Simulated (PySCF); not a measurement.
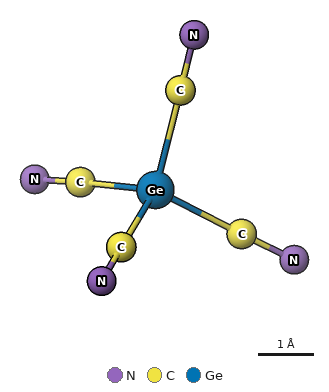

This is the input geometry for a relaxation of GeC4N4. The picture is a ball-and-stick view, seen face on.

The start comes from GFN2-xTB. Its atoms were then displaced at random by about 0.01 Å.

Level of theory: PBE0-D3(BJ)/def2-SVP geometry optimisation, gas phase (PySCF 2.14.0, density-fitted response routines).

```xyz
9

N     0.1788   -2.3365   -2.0044
C     0.0938   -1.4546   -1.2622
Ge   -0.0186   -0.0014   -0.0115
C     1.7632    0.2805    0.7881
N     2.7536    0.4351    1.2551
C    -1.2754   -0.4195    1.3710
N    -2.0173   -0.6781    2.1927
C    -0.5365    1.6045   -0.9212
N    -0.8838    2.5528   -1.4413
```

Q: Predict the outcome.

A: After 8 geometry steps the energy has fallen by 0.326 eV. The largest move after the best rigid fit is that of C4, 0.051 Å. Largest moves by element: C 0.051 Å, N 0.037 Å, Ge 0.026 Å. Among the contacts that change: Ge3–C4 1.973 → 1.899 Å, C4–N5 1.106 → 1.158 Å, C2–Ge3 1.921 → 1.898 Å, C6–N7 1.137 → 1.158 Å. The run took 93 s on 1 thread of Arm Neoverse V1 (shared host).

History of the run:

```
step  E − E(0), eV
   0        0.0000
   1       -0.1999
   2       -0.2623
   3       -0.2938
   4       -0.3166
   5       -0.3232
   6       -0.3258
   7       -0.3261
   8       -0.3261
```

Final geometry:

```xyz
9

N     0.1605   -2.3046   -2.0047
C     0.0998   -1.4321   -1.2460
Ge    0.0061   -0.0002   -0.0042
C     1.7137    0.2710    0.7802
N     2.7540    0.4328    1.2627
C    -1.2477   -0.4201    1.3585
N    -2.0100   -0.6771    2.1914
C    -0.5417    1.5775   -0.9072
N    -0.8770    2.5357   -1.4644
```

The end point in the same view:

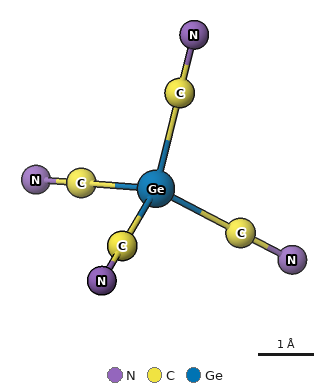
